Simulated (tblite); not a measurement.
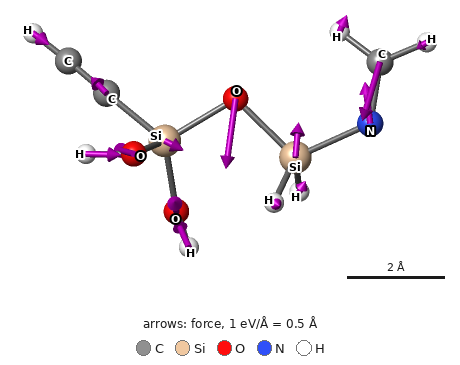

Starting geometry of C3H7NO3Si2 with the computed forces as purple arrows. The picture is a ball-and-stick view, seen at a tilt.

All numbers below come from GFN2-xTB geometry optimisation, gas phase in tblite 0.8.0. 

Question: What follows when this structure is relaxed?

Answer: It isn't relaxed: the largest force vector, on an O atom, is 2.97 eV/Å. The final displacements follow the starting forces only in part (cosine between the two patterns 0.33). After 167 geometry steps the energy has fallen by 139.2 kJ/mol. The largest move after the best rigid fit is that of an H atom, 2.10 Å. Largest moves by element: H 2.10 Å, O 1.79 Å, C 1.50 Å, N 0.86 Å, Si 0.62 Å. Near-neighbour distances that change, for instance: Si–Si 2.738 → 3.114 Å, O–Si 1.743 → 1.628 Å, O–Si 1.721 → 1.627 Å, O–Si 1.707 → 1.621 Å. Among the angles between lasting bonds that change: Si–O–Si 104.9° → 147.4°, Si–O–H 107.5° → 118.6°, H–Si–H 107.8° → 117.4°. Among other motions, groups turn about O–Si by about 140°, O–Si by about 140°, O–Si by about 125°.

Run time: the GFN2-xTB geometry optimisation behind this (16 atoms in its input) took 2.6 s on one thread of Arm Neoverse N1, with a peak memory of 0.18 GiB. The host was shared, so the time is rough.
